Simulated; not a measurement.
# ScBi2: one candidate structure, part 3 of 3

Where does ScBi2 go from the start given, AlB2 type (P6/mmm, No. 191)?

DFT PBE, scalar-relativistic, plane waves, PAW.

## (5) Full relaxation

Contents of input.yaml:

```yaml
crystal:
  lattice:
    - [5.6270369237, 0.0, 0.0]
    - [-2.8135184618, 4.8731569239, 0.0]
    - [0.0, 0.0, 3.1699227157]
  atoms:
    - { symbol: Sc, position: [0.0, 0.0, 0.0] }
    - { symbol: Bi, position: [0.3333333333, 0.6666666667, 0.5] }
    - { symbol: Bi, position: [0.6666666667, 0.3333333333, 0.5] }
basis:
  ecutwfc: 420
kpoints:
  mp_grid: { grid: [12, 12, 14] }
hamiltonian:
  xc: pbe
scf:
  occupations: { method: gaussian, width: 0.1 }
output:
  forces: true
  stress: true
  eigenvalues: true
relax:
  adjacent_minimum: "off"
  f_tol: 0.01
  max_steps: 80
  cell: { stress_tol: 0.05 }
```

Started as:

```sh
$ dft run input.yaml --threads 1 --pin off --max-ram 2560MiB --backend cpu --events-out ev --progress --plain --runs-dir out
```

The log of the run:

```text
Warning: RAYON_NUM_THREADS=1 ignored (pool sized by the plan → 1); use --threads N
Engine: dft, aarch64-unknown-linux-gnu
Pseudopotentials: kind: paw
Pseudopotential: Sc, paw, valence charge 11, recommended cutoff 420 eV (normal), Sc.paw
Pseudopotential: Bi, paw, valence charge 15, recommended cutoff 420 eV (normal), Bi.paw
Functional definition: PBE
  parameter kappa = 0.804
  parameter beta = 0.06672455060314922
  exchange = pbe_x(kappa = kappa, mu = beta*pi^2/3)
  correlation = pbe_c(beta = beta)
Crystal: 3 atoms, lattice volume = 86.924 Å³
Basis set: ecut = 420 eV, 1715 PW (Γ), exchange–correlation on 80×80×48 points (8 copies of the dense FFT grid, shifted against one another)
Bands: 25, of which v1, the nominal top of the filled ones, is band 21 counted from 1 (20 counted from 0)
Symmetry: 24 space group operations
Space group: P6/mmm (ITA 191), of the structure as read, at distance tolerance 4.4e-5 Å
k-points: 152 of 2016
Non-local potential: Sc, projectors of the file, l = 0: 3, l = 1: 2, l = 2: 3, l = 3: 1
Non-local potential: Bi, projectors of the file, l = 0: 2, l = 1: 2, l = 2: 2, l = 3: 2
PAW form: soft (Blöchl's): semilocal exchange-correlation on the pseudo side does not see the compensation charge
PAW one-centre angular grid: Sc, 590 points (default); XC on 64 Gauss nodes
PAW one-centre angular grid: Bi, 590 points (default); XC on 64 Gauss nodes
Initial density: superposition of atomic densities (neutral atoms: chi_scale 0, normalization atom), corrected by the library's trained network
Initial wavefunctions: pseudopotential atomic-orbital guess
Functional: x = pbe(κ = 0.804, μ = 0.2195149727645171), c = pbe(β = 0.06672455060314922)
SCF iter   1: F=—  HF=-26929.142744 eV  |F-HF|=—  |Δ(HF+E_count)|=         —  Δρ=3.16e-3  dr2=1.07e-2  ethr=1.77e-3  ⟨swp⟩=5.5  Hψ=16229  notcnv=0
preconditioner: auto → Kerker (q_TF=auto, 2.407 Å⁻¹)  [metal: Δε(μ)=0.005 eV  Ē_g=6.291 eV  σ=0.100 eV  W_gap=0.03  n_scr=26 (ndim 8)  ℏωp=14.4 eV  f_vac=0.000  D(μ)=2.85/eV (n_scr^D=26)]
SCF iter   2: F=—  HF=-26929.140957 eV  |F-HF|=—  |Δ(HF+E_count)|=   1.79e-3  Δρ=1.43e-3  dr2=2.18e-3  ethr=2.62e-5  ⟨swp⟩=1.9  Hψ=5686  notcnv=0  defer=1
SCF iter   3: F=—  HF=-26929.140643 eV  |F-HF|=—  |Δ(HF+E_count)|=   3.14e-4  Δρ=7.06e-4  dr2=6.16e-4  ethr=5.32e-6  ⟨swp⟩=1.1  Hψ=3805  notcnv=0  defer=1
SCF iter   4: F=—  HF=-26929.140531 eV  |F-HF|=—  |Δ(HF+E_count)|=   1.13e-4  Δρ=1.68e-4  dr2=4.69e-5  ethr=1.50e-6  ⟨swp⟩=2.0  Hψ=4532  notcnv=0  defer=1
SCF iter   5: F=—  HF=-26929.140543 eV  |F-HF|=—  |Δ(HF+E_count)|=   1.22e-5  Δρ=4.17e-5  dr2=1.66e-6  ethr=1.14e-7  ⟨swp⟩=2.0  Hψ=4657  notcnv=0  defer=1
SCF iter   6: F=—  HF=-26929.140543 eV  |F-HF|=—  |Δ(HF+E_count)|=   3.34e-7  Δρ=9.77e-6  dr2=1.13e-7  ethr=4.05e-9  ⟨swp⟩=2.2  Hψ=6887  notcnv=0  defer=1
SCF iter   7: F=-26929.140543 eV  HF=-26929.140543 eV  |F-HF|=1.99e-9  |Δ(HF+E_count)|=   3.54e-9  Δρ=1.99e-6  dr2=5.11e-9  ethr=2.44e-10  ⟨swp⟩=5.5  Hψ=15108  notcnv=0
SCF 1 converged in 7 iterations: F = -26929.140543 eV  dr2 = 5.11e-9
relax step   1: F+E_penalty+E_count = -26929.14054305 eV  Δ(F+E_penalty+E_count) = +0.000e0 eV  max|allowed force component| = 4.318e-17 eV/Å  Δτ_max = 0.0000 Å  P = +0.122 GPa  Ω = 86.924 Å³  (7 SCF iters, dr2 threshold 1.00e-7 eV, accepted)
Crystal: 3 atoms, lattice volume = 87.148 Å³
Basis set: ecut = 420 eV, 1703 PW (Γ), exchange–correlation on 80×80×48 points (8 copies of the dense FFT grid, shifted against one another)
Initial density: handed on by an earlier stage of this run
Initial wavefunctions: those handed on with the density
iter 1 solved again at ethr=2.79e-5 eV; its pass at ethr=3.10e-3 eV (dr2=1.14e-2 eV) is discarded
SCF iter   1: F=—  HF=-26929.154682 eV  |F-HF|=—  |Δ(HF+E_count)|=         —  Δρ=2.48e-3  dr2=1.13e-2  ethr=2.79e-5  ⟨swp⟩=1.9  Hψ=22575  notcnv=0
preconditioner: auto → Kerker (q_TF=auto, 2.406 Å⁻¹)  [metal: Δε(μ)=0.009 eV  Ē_g=6.285 eV  σ=0.100 eV  W_gap=0.05  n_scr=26 (ndim 8)  ℏωp=14.3 eV  f_vac=0.000  D(μ)=3.34/eV (n_scr^D=32)]
SCF iter   2: F=—  HF=-26929.153261 eV  |F-HF|=—  |Δ(HF+E_count)|=   1.42e-3  Δρ=1.20e-3  dr2=2.83e-3  ethr=2.77e-5  ⟨swp⟩=1.1  Hψ=3827  notcnv=0
SCF iter   3: F=—  HF=-26929.152727 eV  |F-HF|=—  |Δ(HF+E_count)|=   5.35e-4  Δρ=2.59e-4  dr2=1.17e-4  ethr=6.91e-6  ⟨swp⟩=1.7  Hψ=3971  notcnv=0
SCF iter   4: F=—  HF=-26929.152690 eV  |F-HF|=—  |Δ(HF+E_count)|=   3.71e-5  Δρ=7.59e-5  dr2=6.68e-6  ethr=2.86e-7  ⟨swp⟩=1.8  Hψ=4167  notcnv=0
SCF iter   5: F=—  HF=-26929.152689 eV  |F-HF|=—  |Δ(HF+E_count)|=   1.51e-7  Δρ=2.13e-5  dr2=4.03e-7  ethr=1.63e-8  ⟨swp⟩=2.0  Hψ=6583  notcnv=0
SCF iter   6: F=-26929.152689 eV  HF=-26929.152689 eV  |F-HF|=4.58e-10  |Δ(HF+E_count)|=   2.40e-8  Δρ=5.45e-6  dr2=2.51e-8  ethr=7.32e-10  ⟨swp⟩=5.2  Hψ=15781  notcnv=0
SCF 2 converged in 6 iterations: F = -26929.152689 eV  dr2 = 2.51e-8
relax step   2: F+E_penalty+E_count = -26929.15268941 eV  Δ(F+E_penalty+E_count) = -1.215e-2 eV  max|allowed force component| = 2.097e-16 eV/Å  Δτ_max = 0.0000 Å  P = -0.159 GPa  Ω = 87.148 Å³  energy of the carried Pulay correction = -3.917e-5 eV  (6 SCF iters, dr2 threshold 3.00e-7 eV, accepted)
Crystal: 3 atoms, lattice volume = 86.908 Å³
iter 1 solved again at ethr=3.87e-6 eV; its pass at ethr=3.10e-3 eV (dr2=1.59e-3 eV) is discarded
SCF iter   1: F=—  HF=-26929.154032 eV  |F-HF|=—  |Δ(HF+E_count)|=         —  Δρ=7.61e-4  dr2=1.53e-3  ethr=3.87e-6  ⟨swp⟩=2.0  Hψ=20133  notcnv=0
preconditioner: auto → Kerker (q_TF=auto, 2.407 Å⁻¹)  [metal: Δε(μ)=0.005 eV  Ē_g=6.284 eV  σ=0.100 eV  W_gap=0.03  n_scr=26 (ndim 8)  ℏωp=14.4 eV  f_vac=0.000  D(μ)=3.19/eV (n_scr^D=26)]
SCF iter   2: F=—  HF=-26929.153866 eV  |F-HF|=—  |Δ(HF+E_count)|=   1.66e-4  Δρ=3.30e-4  dr2=3.43e-4  ethr=3.72e-6  ⟨swp⟩=1.6  Hψ=3912  notcnv=0
SCF iter   3: F=—  HF=-26929.153809 eV  |F-HF|=—  |Δ(HF+E_count)|=   5.68e-5  Δρ=7.13e-5  dr2=1.33e-5  ethr=8.38e-7  ⟨swp⟩=1.6  Hψ=3937  notcnv=0
SCF iter   4: F=—  HF=-26929.153791 eV  |F-HF|=—  |Δ(HF+E_count)|=   1.86e-5  Δρ=2.90e-5  dr2=9.36e-7  ethr=3.25e-8  ⟨swp⟩=1.7  Hψ=4141  notcnv=0
iter 5 did not close the SCF: its close was put off for the readings that it lacked (scf_convergence_deferred on its scf_iter line)
SCF iter   5: F=-26929.153790 eV  HF=-26929.153791 eV  |F-HF|=1.16e-9  |Δ(HF+E_count)|=   1.37e-7  Δρ=7.21e-6  dr2=4.19e-8  ethr=2.28e-9  ⟨swp⟩=2.0  Hψ=6923  notcnv=0
SCF iter   6: F=-26929.153791 eV  HF=-26929.153791 eV  |F-HF|=1.56e-9  |Δ(HF+E_count)|=   2.88e-9  Δρ=2.43e-6  dr2=3.87e-9  ethr=1.02e-10  ⟨swp⟩=2.2  Hψ=12148  notcnv=0
the search or the solves at the SCF's close seem to have found levels that the self-consistency loop had missed (the run counts 1). By its estimate they hold under 1e-12 electrons; where the run keeps them, the occupations were computed again with them
SCF 3 converged in 6 iterations: F = -26929.153791 eV  dr2 = 3.87e-9
relax step   3: F+E_penalty+E_count = -26929.15379050 eV  Δ(F+E_penalty+E_count) = -1.101e-3 eV  max|allowed force component| = 1.850e-17 eV/Å  Δτ_max = 0.0000 Å  P = -0.012 GPa  Ω = 86.908 Å³  energy of the carried Pulay correction = +7.001e-6 eV  (6 SCF iters, dr2 threshold 3.00e-7 eV, accepted)
Crystal: 3 atoms, lattice volume = 86.886 Å³
iter 1 solved again at ethr=2.75e-7 eV; its pass at ethr=3.10e-3 eV (dr2=1.13e-4 eV) is discarded
SCF iter   1: F=—  HF=-26929.153920 eV  |F-HF|=—  |Δ(HF+E_count)|=         —  Δρ=2.15e-4  dr2=9.97e-5  ethr=2.75e-7  ⟨swp⟩=2.0  Hψ=19980  notcnv=0
preconditioner: auto → Kerker (q_TF=auto, 2.407 Å⁻¹)  [metal: Δε(μ)=0.006 eV  Ē_g=6.300 eV  σ=0.100 eV  W_gap=0.04  n_scr=26 (ndim 8)  ℏωp=14.4 eV  f_vac=0.000  D(μ)=3.17/eV (n_scr^D=26)]
SCF iter   2: F=—  HF=-26929.153910 eV  |F-HF|=—  |Δ(HF+E_count)|=   9.81e-6  Δρ=1.00e-4  dr2=2.40e-5  ethr=2.43e-7  ⟨swp⟩=1.4  Hψ=3876  notcnv=0
SCF iter   3: F=—  HF=-26929.153903 eV  |F-HF|=—  |Δ(HF+E_count)|=   7.07e-6  Δρ=2.24e-5  dr2=1.10e-6  ethr=5.85e-8  ⟨swp⟩=1.5  Hψ=3907  notcnv=0
SCF iter   4: F=—  HF=-26929.153903 eV  |F-HF|=—  |Δ(HF+E_count)|=   3.11e-7  Δρ=8.62e-6  dr2=8.52e-8  ethr=2.69e-9  ⟨swp⟩=1.6  Hψ=4110  notcnv=0
iter 5 did not close the SCF: its close was put off for the readings that it lacked (scf_convergence_deferred on its scf_iter line)
SCF iter   5: F=-26929.153903 eV  HF=-26929.153903 eV  |F-HF|=3.75e-10  |Δ(HF+E_count)|=   1.29e-8  Δρ=2.36e-6  dr2=4.71e-9  ethr=2.08e-10  ⟨swp⟩=2.0  Hψ=6930  notcnv=0
SCF iter   6: F=-26929.153903 eV  HF=-26929.153903 eV  |F-HF|=1.31e-10  |Δ(HF+E_count)|=  1.64e-10  Δρ=7.42e-7  dr2=3.74e-10  ethr=1.15e-11  ⟨swp⟩=1.7  Hψ=12187  notcnv=0
SCF 4 converged in 6 iterations: F = -26929.153903 eV  dr2 = 3.74e-10
relax step   4: F+E_penalty+E_count = -26929.15390281 eV  Δ(F+E_penalty+E_count) = -1.123e-4 eV  max|allowed force component| = 2.714e-16 eV/Å  Δτ_max = 0.0000 Å  P = +0.004 GPa  Ω = 86.886 Å³  energy of the carried Pulay correction = +1.091e-5 eV  (6 SCF iters, dr2 threshold 6.40e-8 eV, accepted)
Initial wavefunctions: pseudopotential atomic-orbital guess (no wavefunctions were taken with the density)
iter 1 solved again at ethr=2.81e-8 eV; its pass at ethr=3.10e-3 eV (dr2=1.15e-5 eV) is discarded
SCF iter   1: F=—  HF=-26929.153843 eV  |F-HF|=—  |Δ(HF+E_count)|=         —  Δρ=8.22e-5  dr2=1.75e-7  ethr=2.81e-8  ⟨swp⟩=4.1  Hψ=28166  notcnv=0
preconditioner: auto → Kerker (q_TF=auto, 2.407 Å⁻¹)  [metal: Δε(μ)=0.007 eV  Ē_g=6.302 eV  σ=0.100 eV  W_gap=0.04  n_scr=26 (ndim 8)  ℏωp=14.4 eV  f_vac=0.000  D(μ)=3.18/eV (n_scr^D=26)]
SCF iter   2: F=—  HF=-26929.153880 eV  |F-HF|=—  |Δ(HF+E_count)|=   3.72e-5  Δρ=4.18e-5  dr2=4.71e-8  ethr=4.27e-10  ⟨swp⟩=2.1  Hψ=4718  notcnv=0
SCF iter   3: F=—  HF=-26929.153890 eV  |F-HF|=—  |Δ(HF+E_count)|=   9.59e-6  Δρ=8.66e-7  dr2=4.14e-10  ethr=1.15e-10  ⟨swp⟩=2.6  Hψ=6240  notcnv=0
SCF iter   4: F=—  HF=-26929.153890 eV  |F-HF|=—  |Δ(HF+E_count)|=  8.44e-10  Δρ=2.86e-7  dr2=4.68e-11  ethr=1.01e-12  ⟨swp⟩=1.9  Hψ=4455  notcnv=0
iter 5 did not close the SCF: its close was put off for the readings that it lacked (scf_convergence_deferred on its scf_iter line)
SCF iter   5: F=-26929.153890 eV  HF=-26929.153890 eV  |F-HF|=0.00e0  |Δ(HF+E_count)|=  2.15e-10  Δρ=3.47e-8  dr2=1.80e-12  ethr=1.00e-12  ⟨swp⟩=1.0  Hψ=3802  notcnv=0
iter 6 did not close the SCF: its close was put off for the readings that it lacked (scf_convergence_deferred on its scf_iter line)
SCF iter   6: F=-26929.153890 eV  HF=-26929.153890 eV  |F-HF|=7.28e-12  |Δ(HF+E_count)|=  3.64e-12  Δρ=1.06e-8  dr2=9.77e-14  ethr=1.00e-12  ⟨swp⟩=1.0  Hψ=3800  notcnv=0
iter 7 did not close the SCF: its close was put off for the readings that it lacked (scf_convergence_deferred on its scf_iter line)
SCF iter   7: F=-26929.153890 eV  HF=-26929.153890 eV  |F-HF|=3.64e-12  |Δ(HF+E_count)|=    0.00e0  Δρ=1.84e-9  dr2=3.65e-15  ethr=1.00e-12  ⟨swp⟩=1.0  Hψ=3800  notcnv=0
iter 8 did not close the SCF: its close was put off for the readings that it lacked (scf_convergence_deferred on its scf_iter line)
SCF iter   8: F=-26929.153890 eV  HF=-26929.153890 eV  |F-HF|=2.18e-11  |Δ(HF+E_count)|=  1.09e-11  Δρ=5.84e-10  dr2=2.74e-16  ethr=1.00e-12  ⟨swp⟩=1.0  Hψ=3800  notcnv=0
SCF iter   9: F=-26929.153890 eV  HF=-26929.153890 eV  |F-HF|=0.00e0  |Δ(HF+E_count)|=  7.28e-12  Δρ=1.54e-10  dr2=2.11e-17  ethr=1.00e-12  ⟨swp⟩=2.9  Hψ=11176  notcnv=0
SCF 5 converged in 9 iterations: F = -26929.153890 eV  dr2 = 2.11e-17
relax step   5: F+E_penalty+E_count = -26929.15388961 eV  Δ(F+E_penalty+E_count) = +1.319e-5 eV  max|allowed force component| = 1.850e-16 eV/Å  Δτ_max = 0.0000 Å  P = +0.003 GPa  Ω = 86.886 Å³  stress off target by 1.33e-2 GPa  SCF on the basis re-selected at this cell (its energy is not comparable with the rows above)  (9 SCF iters)
basis re-selected at this cell: Δ(F+E_penalty+E_count) = +1.319e-5 eV, ΔP = -0.000 GPa vs the last step (what re-selecting the basis moved, of the pressure what is left beyond the Pulay correction that the steps carried, after the strain that the cell walked since its last selection, with what the two solves' SCF thresholds leave and, on support functions, any second-order correction that the steps lacked; it is no measure of the basis error at this ecutwfc). This SCF's stress stands 1.33e-2 GPa from its target on what of the cell is left free (relax.cell.stress_tol is 5.00e-2 GPa) and its largest allowed force component is 1.85e-16 eV/Å (relax.f_tol is 1.00e-2 eV/Å): within both
SCF converged after 9 iterations
Free energy (F): -26929.153890 eV
Harris-Foulkes:  -26929.153890 eV  (|F-HF|=0.00e0)
Internal energy: -26929.137989 eV  (E = F + TS)
E sigma→0 (E₀):  -26929.145939 eV
Entropy (-TS):   -0.015901 eV (-5.300 meV/atom)
Fermi energy:    11.352733 eV
--- Per-component energies (eV) ---
  E_band       = -331.173570
  E_kinetic    = 865.561322
  E_local      = -3690.647309  (includes V_loc(G=0)·N_el)
  E_nonlocal   = 1203.189500
  E_hartree    = 1198.632603
  E_xc         = -407.112312
  E_vxc        = -418.022034  (∫ρ·V_xc dr)
  E_paw        = -22282.091538  (= ΣΔE_a)
  E_vpaw       = -688.519389  (= ΣTr[D̂ρ^β])
  E_aug_tail   = -0.000867  (compensation charges beyond the density's cutoff)
  E_ewald      = -3816.669390
  E_smearing   = -0.015901  (= −TS)
  E_closure    = 0.000000  (closes the sum)
  Σ components = -26929.153890   (vs F -26929.153890, Δ=0.00e0)
--- Forces (eV/Å), atoms counted from 1 ---
  atom   1  Sc     0.00000000     0.00000000     0.00000000
  atom   2  Bi     0.00000000     0.00000000     0.00000000
  atom   3  Bi    -0.00000000    -0.00000000     0.00000000
  max |Σ_I F_I| component: 0.00e0 eV/Å
--- Stress (GPa, compression-positive) ---
        0.011449      -0.000000       0.000000
       -0.000000       0.011449       0.000000
        0.000000       0.000000      -0.013323
  P = ⅓ Tr σ = 0.0032 GPa (0.032 kbar)
--- Band table (eV; the first three rows and the last of 152) ---
  k-point 0: bands = ["-38.9775", "-17.6381", "-17.6381", "-17.3873", "-11.7551", "-11.6376", "-11.5605", "-11.5605", "-11.4924", "-11.4924", "-11.4579", "-11.4579", "-11.4298", "-11.4298", "-1.8703", "1.3254", "7.2865", "7.2865", "10.0596", "10.0596", "10.1514", "12.7926", "13.4369", "13.4369", "13.4768"]
  k-point 1: bands = ["-38.9764", "-17.6369", "-17.6369", "-17.3986", "-11.7403", "-11.6215", "-11.5600", "-11.5600", "-11.4981", "-11.4981", "-11.4576", "-11.4576", "-11.4345", "-11.4345", "-1.8027", "1.3900", "7.3607", "7.3607", "10.0883", "10.0883", "10.2651", "12.4682", "13.4269", "13.4269", "13.4595"]
  k-point 2: bands = ["-38.9734", "-17.6335", "-17.6335", "-17.4303", "-11.6989", "-11.5763", "-11.5585", "-11.5585", "-11.5139", "-11.5139", "-11.4569", "-11.4569", "-11.4471", "-11.4471", "-1.6023", "1.5820", "7.5795", "7.5795", "10.1632", "10.1632", "10.5949", "11.3414", "13.3985", "13.3985", "13.4236"]
  k-point 151: bands = ["-38.9555", "-17.6139", "-17.6139", "-17.6122", "-11.6252", "-11.6169", "-11.5661", "-11.5661", "-11.5362", "-11.5362", "-11.5159", "-11.3664", "-11.3436", "-11.3436", "1.4198", "1.4198", "7.2230", "7.2230", "8.0957", "10.6872", "10.6872", "11.5024", "12.7301", "12.7301", "13.8301"]
--- Relaxed structure (4 steps of the walk, 4 accepted, 1 SCFs on fresh bases) ---
  F+E_penalty+E_count = -26929.15388961 eV   max|allowed force component| = 1.850e-16 eV/Å   (the final SCF, on the basis selected at the relaxed cell)
  cell:  # Å, volume = 86.8862 Å³
    - [5.576557468126045, -2.8608543141263903e-11, 0.0]
    - [-2.7882787340382467, 4.8294404330752885, 0.0]
    - [0.0, 0.0, 3.2261753984153603]
  atoms:
    - { symbol: Sc, position: [-2.8816124682273697e-35, -4.391244102974535e-36, 0.0] }
    - { symbol: Bi, position: [0.3333333333333333, 0.6666666666666665, 0.5] }
    - { symbol: Bi, position: [0.6666666666666666, 0.3333333333333333, 0.5] }
```

It took 1.8 min on 1 thread of Arm Neoverse V1, shared host; peak memory 0.55 GiB.

The steps of the relaxation:

| step | energy from step 1 (eV/cell) | largest force component (eV/Å) | pressure (GPa) | volume (Å³) |
| --- | --- | --- | --- | --- |
| 1 | 0.0000 | 0.0000 | 0.12 | 86.92 |
| 2 | -0.0121 | 0.0000 | -0.16 | 87.15 |
| 3 | -0.0132 | 0.0000 | -0.01 | 86.91 |
| 4 | -0.0134 | 0.0000 | 0.00 | 86.89 |
| 5 | -0.0133 | 0.0000 | 0.00 | 86.89 |

Step 1 is the start. Step 5 repeats the geometry before it on a plane-wave basis chosen anew for that cell, so its energy need not be comparable with the rows above.

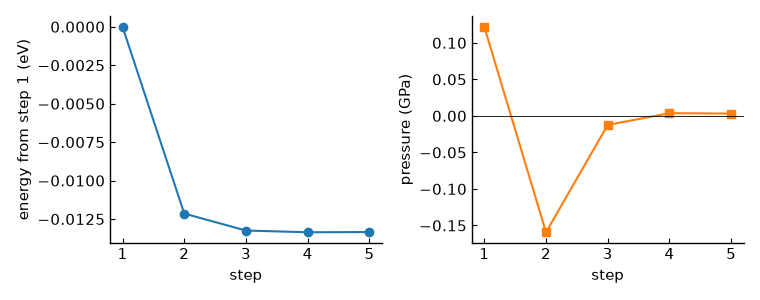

Energy and pressure along the relaxation.

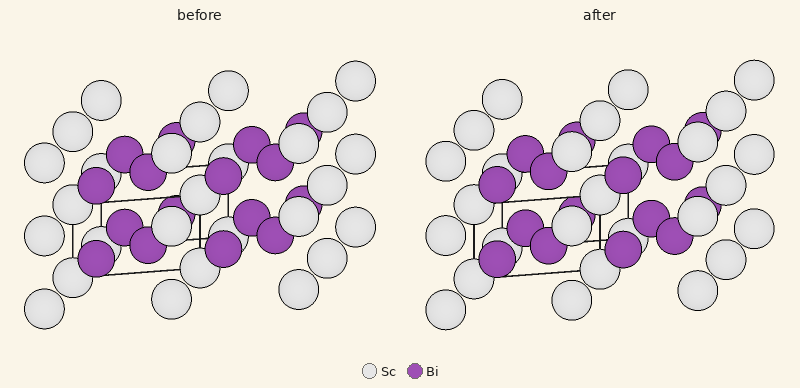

The structure before (left) and after (right) the relaxation, drawn at the same scale. The change is too small to see at this scale.

|  | before | after | change |
| --- | --- | --- | --- |
| a (Å) | 5.627 | 5.577 | -0.9 % |
| b (Å) | 5.627 | 5.577 | -0.9 % |
| c (Å) | 3.170 | 3.226 | +1.8 % |
| volume (Å³/atom) | 28.97 | 28.96 | 0.0 % |
| shortest distance (Å) | 3.170 | 3.220 | +1.6 % |
| space group (0.01 Å) | P6/mmm | P6/mmm | same |

Forces and stress were held to the start's 24 operations: a distortion of lower symmetry was not tested.

## (6) Changing settings: mp_grid.grid [10, 10, 11]

Contents of input.yaml:

```yaml
crystal:
  lattice:
    - [5.5765574681, 0.0, 0.0]
    - [-2.788278734, 4.8294404331, 0.0]
    - [0.0, 0.0, 3.2261753984]
  atoms:
    - { symbol: Sc, position: [0.0, 0.0, 0.0] }
    - { symbol: Bi, position: [0.3333333333, 0.6666666667, 0.5] }
    - { symbol: Bi, position: [0.6666666667, 0.3333333333, 0.5] }
basis:
  ecutwfc: 420
kpoints:
  mp_grid: { grid: [10, 10, 11] }
hamiltonian:
  xc: pbe
scf:
  occupations: { method: gaussian, width: 0.1 }
output:
  forces: true
  eigenvalues: true
  stress: true
```

Started as:

```sh
$ dft run input.yaml --threads 1 --pin off --max-ram 2560MiB --backend cpu --events-out ev --progress --plain --runs-dir out
```

The log of the run, shortened:

```text
Warning: RAYON_NUM_THREADS=1 ignored (pool sized by the plan → 1); use --threads N
[...]
[... 4 set-up lines as earlier in the session ...]
[...]
Crystal: 3 atoms, lattice volume = 86.886 Å³
[...]
Fermi energy:    11.352463 eV
[...]
--- Forces (eV/Å), atoms counted from 1 ---
  atom   1  Sc     0.00000000     0.00000000     0.00000000
  atom   2  Bi     0.00000000     0.00000000     0.00000000
  atom   3  Bi    -0.00000000    -0.00000000    -0.00000000
[...]
--- Stress (GPa, compression-positive) ---
       -0.176092       0.000000       0.000000
        0.000000      -0.176092      -0.000000
        0.000000      -0.000000       0.351962
  P = ⅓ Tr σ = -0.0001 GPa (-0.001 kbar)
--- Band table (eV; the first three rows and the last of 84) ---
[... band rows left out ...]
[...]
```

It took 9.7 s on 1 thread of Arm Neoverse V1, shared host; peak memory 0.43 GiB.

| run | ending | energy change | pressure (GPa) | gap (eV) | force (eV/Å) | cycles | time |
| --- | --- | --- | --- | --- | --- | --- | --- |
| step 5 | converged | 0 | 0.0 | 0.00 | 0.00 | - | 1.8 min |
| variant | converged | -0.1 meV/atom | 0.0 | 0.00 | 0.00 | 6 | 9.7 s |

Changing the k-point mesh leaves the energy as it was (-0.1 meV/atom).

## (7) Results

What follows sums up all 3 parts. Changes of volume or cell count from the first structure of part 1.

Formation energies count from the elements, computed with the same settings in runs not shown here.

| quantity | value |
| --- | --- |
| cell | a = 5.577 Å, b = 5.577 Å, c = 3.226 Å, α = 90.00°, β = 90.00°, γ = 120.00° |
| space group | P6/mmm (No. 191) |
| volume | 28.96 Å³/atom |
| gap on the mesh | none (metal) |
| formation energy from the elements | -0.079 eV/atom |

The space group stayed P6/mmm, and from the first guess the volume went from 25.26 to 28.96 Å³/atom. With -0.08 eV/atom it lies under the elements, which doesn't yet make it stable against other compounds of them. Spin-orbit coupling is left out for Bi.
